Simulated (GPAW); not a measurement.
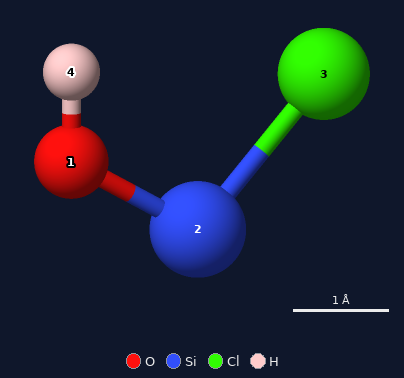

Fig. 1: The input geometry (ball-and-stick view, seen at a tilt; atoms are numbered from 1 in the order of the input).

# SiHClO: geometry relaxation (part 1 of 5)

The run: geometry relaxation of SiHClO, SMILES O[Si]Cl. Method and program: PBE/real-space grid, RKS, dispersion D3(0), scalar-relativistic datasets (GPAW 26.7.0).

The run did not end well. The geometry comes from this level: PBE0-D4/def2-TZVP.

The input (calc.py):
```python
from ase.calculators.mixing import SumCalculator
from ase.io import read, write
from ase.optimize import FIRE2
from dftd3.ase import DFTD3
from gpaw import GPAW

# Set up the molecule
atoms = read('ClHOSi.xyz')
atoms.center(vacuum=4.5)

# Ground state
calc = GPAW(mode='fd',
            xc='PBE',
            symmetry='off',
            maxiter=150,
            occupations={'name': 'fermi-dirac', 'width': 0.01},
            h=0.2,
            txt='-')
atoms.calc = SumCalculator([DFTD3(method='PBE', damping='d3zero'), calc])

opt = FIRE2(atoms, trajectory='ClHOSi.traj')
converged = opt.run(fmax=0.01, steps=60)
print('Converged:', converged)
print(f'Final energy = {atoms.get_potential_energy():.5f} eV')
print(f'r(H3-O0)                {atoms.get_distance(3, 0):.4f} Ang')
print(f'r(Si1-O0)               {atoms.get_distance(1, 0):.4f} Ang')
write('relaxed.xyz', atoms)
```

File ClHOSi.xyz:
```
4

O     -0.911800     0.450200    -0.308700
Si    -0.434200    -0.789700     0.647000
Cl     1.662300    -0.701000     0.421400
H     -0.260800     0.980400    -0.780000
```

Launch command:
```bash
python calc.py > calc.log
```

Log:
```
__  _  _
 | _ |_)|_||  |
 |__||  | ||/\| - 26.7.0

units:  Angstrom and eV
cores:  1
OpenMP: False

Versions:
  Python: 3.12.14
  ASE:    3.29.0
  Numpy:  2.5.5
  Scipy:  1.18.1
  Libxc:  7.0.0

        _gpaw.cpython-312-x86_64-linux-gnu.so

Input parameters:
  mode=FD(),
  h=0.2,
  maxiter=150,
  occupations=Occupations(name='fermi-dirac', width=0.01),
  symmetry=Symmetry(point_group=False, time_reversal=False),
  xc=XC(name='PBE')

Diagonalizing LCAO Hamiltonian
Converting LCAO to fd mode
        .---------------------------.
       /|                           |
      / |                           |
     /  |                           |
    /   |                           |
   /    |                           |
  /     |                           |
 *      |                           |
 |      |                           |
 |      |                           |
 |      |       SiH  Cl             |
 |      |                           |
 |      |                           |
 |      .---------------------------.
 |     /                           /
 |    /                           /
 |   /                           /
 |  /                           /
 | /                           /
 |/                           /
 *---------------------------*

Atoms  # Å, Bohr magnetons
|   | symbol |        x |        y |        z |    initial magnetic moments |
|---|--------|----------|----------|----------|-----------------------------|
| 0 |      O | 4.500000 | 5.739900 | 4.971300 | ( 0.0000,  0.0000,  0.0000) |
| 1 |     Si | 4.977600 | 4.500000 | 5.927000 | ( 0.0000,  0.0000,  0.0000) |
| 2 |     Cl | 7.074100 | 4.588700 | 5.701400 | ( 0.0000,  0.0000,  0.0000) |
| 3 |      H | 5.151000 | 6.270100 | 4.500000 | ( 0.0000,  0.0000,  0.0000) |

Unit cell  # Å
| periodic |         x |         y |         z |   lengths |    angles |
|----------|-----------|-----------|-----------|-----------|-----------|
|       no | 11.574100 |  0.000000 |  0.000000 | 11.574100 | 90.000000 |
|       no |  0.000000 | 10.770100 |  0.000000 | 10.770100 | 90.000000 |
|       no |  0.000000 |  0.000000 | 10.427000 | 10.427000 | 90.000000 |

Number of symmetries: 1
Symmetry operations  # r_c * U_cc + t_c -> r_c
|   | kind |            matrix            |
|---|------|------------------------------|
| 0 |  E   |  1, 0, 0,  0, 1, 0,  0, 0, 1 |

BZ-sampling:
  Number of BZ points: 1
  Number of IBZ points: 1

  Monkhorst-Pack size: [1, 1, 1]
  Monkhorst-Pack shift: [0, 0, 0]

K-points  # in reciprocal-cell coordinates
|   |                                coordinates |     weight |
|---|--------------------------------------------|------------|
| 0 | (  0.00000000,   0.00000000,   0.00000000) | 1.00000000 |

Uniform wave function grid shape: (np.int64(55), np.int64(51), np.int64(51))
Spin-components: 1 (collinear spins)
Bands:           13
Projectors:      18
Spin-degeneracy: 2
Datatype:        float64

  Storage: CPU
  Wave functions: 14_877_720 bytes (14_877_720 per core)

Parallelization:
  kpt:    1
  domain: 1
  band:   1

Density:
  Valence electrons: 18.0
  Components: 1
  Grid points: [56 52 52]
  Charge: 0.0  # |e|

Potential:
  Grid points: [56 52 52]

species:
  O:
    name:    Oxygen
    Z:       8.0
    valence: 6
    core:    2
    charge:  0.0  # [|e|]
    file:    O.PBE.gz
    compensation charges:
      type: gauss
      rc: 0.21  # [Å]
      lmax: 2
    cutoffs:
      filter: 1.17  # [Å]
      core: 0.83  # [Å]
    projectors
    | kind |    occ | energy [eV] | rcut [Å] |
    |------|--------|-------------|----------|
    |   2s |  2.000 |     -23.961 |    0.688 |
    |   2p |  4.000 |      -9.029 |    0.598 |
    |    s |        |       3.251 |    0.688 |
    |    p |        |      18.182 |    0.598 |
    |    d |        |       0.000 |    0.619 |

    Using partial waves for O as LCAO basis

  Si:
    name:    Silicon
    Z:       14.0
    valence: 4
    core:    10
    charge:  0.0  # [|e|]
    file:    Si.PBE.gz
    compensation charges:
      type: gauss
      rc: 0.33  # [Å]
      lmax: 2
    cutoffs:
      filter: 1.86  # [Å]
      core: 2.06  # [Å]
    projectors
    | kind |    occ | energy [eV] | rcut [Å] |
    |------|--------|-------------|----------|
    |   3s |  2.000 |     -10.812 |    1.058 |
    |   3p |  2.000 |      -4.081 |    1.058 |
    |    s |        |      16.399 |    1.058 |
    |    p |        |      23.130 |    1.058 |
    |    d |        |       0.000 |    1.058 |

    Using partial waves for Si as LCAO basis

  Cl:
    name:    Chlorine
    Z:       17.0
    valence: 7
    core:    10
    charge:  0.0  # [|e|]
    file:    Cl.PBE.gz
    compensation charges:
      type: gauss
      rc: 0.25  # [Å]
      lmax: 2
    cutoffs:
      filter: 1.40  # [Å]
      core: 1.49  # [Å]
    projectors
    | kind |    occ | energy [eV] | rcut [Å] |
    |------|--------|-------------|----------|
    |   3s |  2.000 |     -20.689 |    0.794 |
    |   3p |  5.000 |      -8.594 |    0.794 |
    |    s |        |       6.523 |    0.794 |
    |    p |        |      18.617 |    0.794 |
    |    d |        |       0.000 |    0.794 |

    Using partial waves for Cl as LCAO basis

  H:
    name:    Hydrogen
    Z:       1.0
    valence: 1
    core:    0
    charge:  0.0  # [|e|]
    file:    H.PBE.gz
    compensation charges:
      type: gauss
      rc: 0.15  # [Å]
      lmax: 2
    cutoffs:
      filter: 0.85  # [Å]
      core: 0.53  # [Å]
    projectors
    | kind |    occ | energy [eV] | rcut [Å] |
    |------|--------|-------------|----------|
    |   1s |  1.000 |      -6.494 |    0.476 |
    |    s |        |      20.717 |    0.476 |
    |    p |        |       0.000 |    0.476 |

    Using partial waves for H as LCAO basis

Reference energy: -22494.636109  # eV

eigensolver:
  PPCG
  Converge bands: occupied
  niter=2

density mixing:
  MSR1-Mixer
  Pratt-step length: 0.05
  Maximum mixing coefficient: 0.75
  Old densities: 10
  SVD Regularization: 0.005
  Good broyden scale: 1.0
  Trust region scale: 1.0
  Backstep threshold: 4.0
  History deletion threshold: 6.0
  Fourier metric: weight=20.0, sigma=0.015

occupation numbers:
  Fermi-Dirac:
    width: 0.0100  # eV

FastPoissonSolver using
    Stencil: 6*3+1=19 point O(h^6) finite-difference Laplacian
    FFT axes: []
    FST axes: [np.int64(1), np.int64(2), np.int64(0)]

xc functional:
  name: PBE with 2 nearest neighbor stencil
interpolation: tri-quintic # 5. degree polynomial

Initialization done in: 1.798 s

convergence criteria:
- Maximum [total energy] change in last 3 cyles: 0.0005 eV / valence electron
- Maximum integral of absolute [dens]ity change: 0.0001 electrons / valence electron
- Maximum integral of absolute [eigenst]ate change: 4e-08 eV^2 / valence electron
maximum number of iterations: 150

SCF iterations
|iter     |     time |      energy | eigst |  dens |
|---------|----------|-------------|-------|-------|
|iter:   1| 00:00:03 |  -21.144669 | +0.84 |       |
|iter:   2| 00:00:04 |  -20.683306 | -0.16 | -0.83 |
|iter:   3| 00:00:05 |  -19.239056 | +0.14 | -0.88 |
|iter:   4| 00:00:05 |  -19.233983 | -0.64 | -1.35 |
|iter:   5| 00:00:06 |  -19.232855c| -1.44 | -1.62 |
|iter:   6| 00:00:07 |  -19.232693c| -2.21 | -2.22 |
|iter:   7| 00:00:08 |  -19.232778c| -3.16 | -2.79 |
|iter:   8| 00:00:08 |  -19.232790c| -4.03 | -3.29 |
|iter:   9| 00:00:09 |  -19.232792c| -4.75 | -4.02c|
|iter:  10| 00:00:10 |  -19.232792c| -5.41 | -4.34c|
|iter:  11| 00:00:10 |  -19.232792c| -6.08 | -4.79c|
|iter:  12| 00:00:11 |  -19.232792c| -6.72 | -5.24c|
|iter:  13| 00:00:12 |  -19.232792c| -7.38 | -5.73c|
|iter:  14| 00:00:12 |  -19.232792c| -7.60c| -5.98c|

Converged in 14 steps
SCF loop duration: 9.775 s (0.698 s/step)
Energy contributions relative to reference atoms: (reference = -22494.636109)

Energy contributions:
  Kinetic:          24.374121
  Coulomb:         -26.974505
  Zero:              0.931264
  External:          0.000000
  Xc:              -17.563673
  Entropy:          -0.000000
  Spinorbit:         0.000000
  ----------------------------
  Free energy:     -19.232792
  Extrapolated:    -19.232792

dipole moment: (-0.043343, 0.147993, -0.114453)  # |e|*Ang

Fermi level: -5.238
Eigenvalues  # (at kpt = [0.000, 0.000, 0.000])
| band index |      eig [eV] | occ [0-2] |
|------------|---------------|-----------|
|          0 |       -25.833 |     2.000 |
|          1 |       -20.592 |     2.000 |
|          2 |       -14.377 |     2.000 |
|          3 |       -11.400 |     2.000 |
|          4 |        -9.403 |     2.000 |
|          5 |        -9.327 |     2.000 |
|          6 |        -8.159 |     2.000 |
|          7 |        -7.945 |     2.000 |
|          8 |        -6.592 |     2.000 |
|          9 |        -2.901 |     0.000 |
|         10 |        -0.947 |     0.000 |
|         11 |        -0.530 |     0.000 |
|         12 |         0.353 |     0.000 |

Gap: 3.692 eV
Transition (v -> c):
  (s=0, k=0, n=8, [0.00, 0.00, 0.00]) -> (s=0, k=0, n=9, [0.00, 0.00, 0.00])
No difference between direct/indirect transitions
vacuum-level: 0.000  # V

Forces  # eV/Ang
|        x |        y |        z |
|----------|----------|----------|
| -0.60188 |  0.37021 | -0.23401 |  # O    0
| -0.07430 | -0.63467 |  0.51180 |  # Si   1
|  0.39838 | -0.01926 | -0.01118 |  # Cl   2
|  0.35486 |  0.34355 | -0.28674 |  # H    3

Force computation time: 0.029  # s
       Step     Time          Energy          fmax
FIRE2:    0 00:00:12      -19.248218        0.821178
        .---------------------------.
       /|                           |
      / |                           |
     /  |                           |
    /   |                           |
   /    |                           |
  /     |                           |
 *      |                           |
 |      |                           |
 |      |                           |
 |      |       SiH  Cl             |
 |      |                           |
 |      |                           |
 |      .---------------------------.
 |     /                           /
 |    /                           /
 |   /                           /
 |  /                           /
 | /                           /
 |/                           /
 *---------------------------*

Atoms  # Å, Bohr magnetons
|   | symbol |        x |        y |        z |    initial magnetic moments |
|---|--------|----------|----------|----------|-----------------------------|
| 0 |      O | 4.493905 | 5.743637 | 4.968938 | ( 0.0000,  0.0000,  0.0000) |
| 1 |     Si | 4.976841 | 4.493636 | 5.932133 | ( 0.0000,  0.0000,  0.0000) |
| 2 |     Cl | 7.078176 | 4.588473 | 5.701309 | ( 0.0000,  0.0000,  0.0000) |
| 3 |      H | 5.154549 | 6.273553 | 4.497119 | ( 0.0000,  0.0000,  0.0000) |

Unit cell  # Å
| periodic |         x |         y |         z |   lengths |    angles |
|----------|-----------|-----------|-----------|-----------|-----------|
|       no | 11.574100 |  0.000000 |  0.000000 | 11.574100 | 90.000000 |
|       no |  0.000000 | 10.770100 |  0.000000 | 10.770100 | 90.000000 |
|       no |  0.000000 |  0.000000 | 10.427000 | 10.427000 | 90.000000 |

Initialization done in: 0.369 s

convergence criteria:
- Maximum [total energy] change in last 3 cyles: 0.0005 eV / valence electron
- Maximum integral of absolute [dens]ity change: 0.0001 electrons / valence electron
- Maximum integral of absolute [eigenst]ate change: 4e-08 eV^2 / valence electron
maximum number of iterations: 150

SCF iterations
|iter     |     time |      energy | eigst |  dens |
|---------|----------|-------------|-------|-------|
|iter:   1| 00:00:13 |  -20.098320 | -2.04 |       |
|iter:   2| 00:00:13 |  -20.055443 | -3.06 | -2.44 |
|iter:   3| 00:00:14 |  -19.777383 | -3.08 | -2.49 |
|iter:   4| 00:00:15 |  -19.466156 | -3.44 | -2.85 |
|iter:   5| 00:00:15 |  -19.284697 | -4.00 | -3.28 |
|iter:   6| 00:00:16 |  -19.263265 | -5.03 | -3.73 |
|iter:   7| 00:00:16 |  -19.246211 | -5.72 | -4.12c|
|iter:   8| 00:00:17 |  -19.246155 | -6.53 | -4.59c|
|iter:   9| 00:00:18 |  -19.246051c| -7.44c| -5.08c|

Converged in 9 steps
SCF loop duration: 5.347 s (0.594 s/step)
Energy contributions relative to reference atoms: (reference = -22494.636109)

Energy contributions:
  Kinetic:          23.003984
  Coulomb:         -25.908981
  Zero:              0.932645
  External:          0.000000
  Xc:              -17.273699
  Entropy:          -0.000000
  Spinorbit:         0.000000
  ----------------------------
  Free energy:     -19.246051
  Extrapolated:    -19.246051

dipole moment: (-0.043056, 0.135763, -0.104661)  # |e|*Ang

Fermi level: -5.238
Eigenvalues  # (at kpt = [0.000, 0.000, 0.000])
| band index |      eig [eV] | occ [0-2] |
|------------|---------------|-----------|
|          0 |       -25.712 |     2.000 |
|          1 |       -20.580 |     2.000 |
|          2 |       -14.266 |     2.000 |
|          3 |       -11.383 |     2.000 |
|          4 |        -9.365 |     2.000 |
|          5 |        -9.255 |     2.000 |
|          6 |        -8.144 |     2.000 |
|          7 |        -7.938 |     2.000 |
|          8 |        -6.631 |     2.000 |
|          9 |        -2.940 |     0.000 |
|         10 |        -0.982 |     0.000 |
|         11 |        -0.553 |     0.000 |
|         12 |         0.319 |     0.000 |

Gap: 3.691 eV
Transition (v -> c):
  (s=0, k=0, n=8, [0.00, 0.00, 0.00]) -> (s=0, k=0, n=9, [0.00, 0.00, 0.00])
No difference between direct/indirect transitions
vacuum-level: 0.000  # V

Forces  # eV/Ang
|        x |        y |        z |
|----------|----------|----------|
| -0.29703 |  0.24706 | -0.17024 |  # O    0
| -0.09119 | -0.30818 |  0.25114 |  # Si   1
|  0.30853 | -0.02657 |  0.00256 |  # Cl   2
|  0.14915 |  0.14531 | -0.11511 |  # H    3

Force computation time: 0.029  # s
FIRE2:    1 00:00:18      -19.261609        0.430232
        .---------------------------.
       /|                           |
      / |                           |
     /  |                           |
    /   |                           |
   /    |                           |
  /     |                           |
 *      |                           |
 |      |                           |
 |      |                           |
 |      |       SiH  Cl             |
 |      |                           |
 |      |                           |
 |      .---------------------------.
 |     /                           /
 |    /                           /
 |   /                           /
 |  /                           /
 | /                           /
 |/                           /
 *---------------------------*

Atoms  # Å, Bohr magnetons
|   | symbol |        x |        y |        z |    initial magnetic moments |
|---|--------|----------|----------|----------|-----------------------------|
| 0 |      O | 4.484901 | 5.750087 | 4.964655 | ( 0.0000,  0.0000,  0.0000) |
| 1 |     Si | 4.974920 | 4.484348 | 5.939664 | ( 0.0000,  0.0000,  0.0000) |
| 2 |     Cl | 7.085855 | 4.587868 | 5.701306 | ( 0.0000,  0.0000,  0.0000) |
| 3 |      H | 5.159384 | 6.278283 | 4.493262 | ( 0.0000,  0.0000,  0.0000) |

Unit cell  # Å
| periodic |         x |         y |         z |   lengths |    angles |
|----------|-----------|-----------|-----------|-----------|-----------|
|       no | 11.574100 |  0.000000 |  0.000000 | 11.574100 | 90.000000 |
|       no |  0.000000 | 10.770100 |  0.000000 | 10.770100 | 90.000000 |
|       no |  0.000000 |  0.000000 | 10.427000 | 10.427000 | 90.000000 |

Initialization done in: 0.330 s

convergence criteria:
- Maximum [total energy] change in last 3 cyles: 0.0005 eV / valence electron
- Maximum integral of absolute [dens]ity change: 0.0001 electrons / valence electron
- Maximum integral of absolute [eigenst]ate change: 4e-08 eV^2 / valence electron
maximum number of iterations: 150
```

The GPAW run behind this (4 atoms in its input) lasted 4.5 min of wall time on one thread of Intel Xeon 6975P-C (Granite Rapids). The host was shared with other jobs, which can slow a run.
